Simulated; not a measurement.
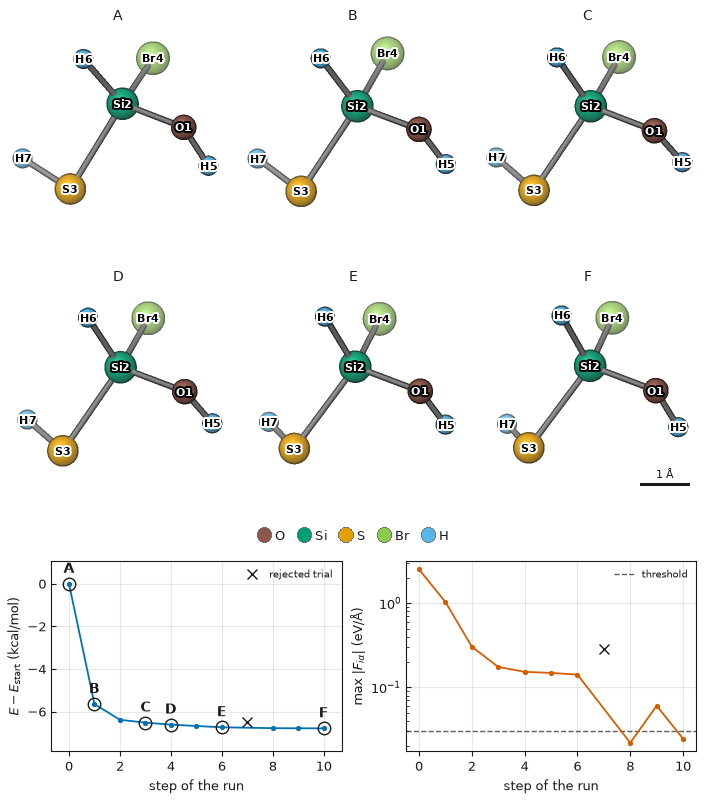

Frames of a relaxation of SiH3SOBr (coarse preliminary run), marked on the history of the run. The picture is a ball-and-stick view, seen at a tilt.

The start comes from a force field.

These are results of RKS PBE-D4/def2-SVP, not measurements.

Input
```yaml
crystal:
  periodic: [false, false, false]
  atoms:
    - {symbol: O, position_ang: [0.029700, 1.640700, -0.304400]}
    - {symbol: Si, position_ang: [0.113700, 0.188600, 0.377600]}
    - {symbol: S, position_ang: [0.467500, -1.183300, -1.215900]}
    - {symbol: Br, position_ang: [-1.737600, -0.311200, 1.305200]}
    - {symbol: H, position_ang: [-0.551500, 1.702400, -1.142200]}
    - {symbol: H, position_ang: [1.214700, 0.177800, 1.368300]}
    - {symbol: H, position_ang: [0.524800, -2.283000, -0.434200]}
basis:
  gaussian: {orbitals: def2-SVP}
hamiltonian: {xc: pbe, dispersion: d4}
relax: {f_tol: 0.03, max_steps: 200}
```

Launched with:
```bash
dft run in.yaml --threads 4 --pin off --events-out ev --progress --plain --max-ram 10444MiB
```

What happens along the run?

The energy falls by 6.78 kcal/mol in 9 accepted moves (10 points after the start). The largest force component goes from 2.5 to 0.025 eV/Å. The line search rejected the trial step at point 7 of the run, counted from 0. The forces were under the threshold at step 8 (counted from 0), but the run went on from there. H7 moves most after the best rigid fit: 0.46 Å. By element the largest moves are H 0.46 Å, S 0.31 Å, Br 0.24 Å, Si 0.09 Å, O 0.07 Å. Near-neighbour distances that change, for instance: Si2–Br4 2.130 → 2.252 Å, O1–Si2 1.606 → 1.665 Å, O1–H5 1.022 → 0.975 Å, Si2–S3 2.132 → 2.158 Å. Bond angles that change, for instance: O1–Si2–H6 109.2° → 104.9°, Br4–Si2–H6 110.7° → 106.8°, S3–Si2–H6 111.8° → 115.1°. Among other motions, groups turn about Si2–S3 by about 35°. From step 0 to 1: S and Br atoms move most (0.11 Å), energy −5.64 kcal/mol. From step 1 to 3: H7 moves most (0.13 Å), energy −0.87 kcal/mol. From step 3 to 4: H7 moves most (0.05 Å), energy −0.09 kcal/mol. From step 4 to 6: H7 moves most (0.18 Å), energy −0.12 kcal/mol. From step 6 to 10: H7 moves most (0.08 Å), energy −0.05 kcal/mol.

```tsv
step	E − E(0), kcal/mol	largest force component, eV/Å	note
0	0.00	2.5219	
1	-5.64	1.0366	
2	-6.38	0.3050	
3	-6.51	0.1753	
4	-6.60	0.1531	
5	-6.67	0.1488	
6	-6.73	0.1419	
7	-6.48	0.2893	rejected
8	-6.77	0.0220	
9	-6.77	0.0605	
10	-6.78	0.0247
```

Cost: the run behind this (7 atoms in its input) needed 10 s on 4 threads of Arm Neoverse V2. The host was shared, and the program was a development build.
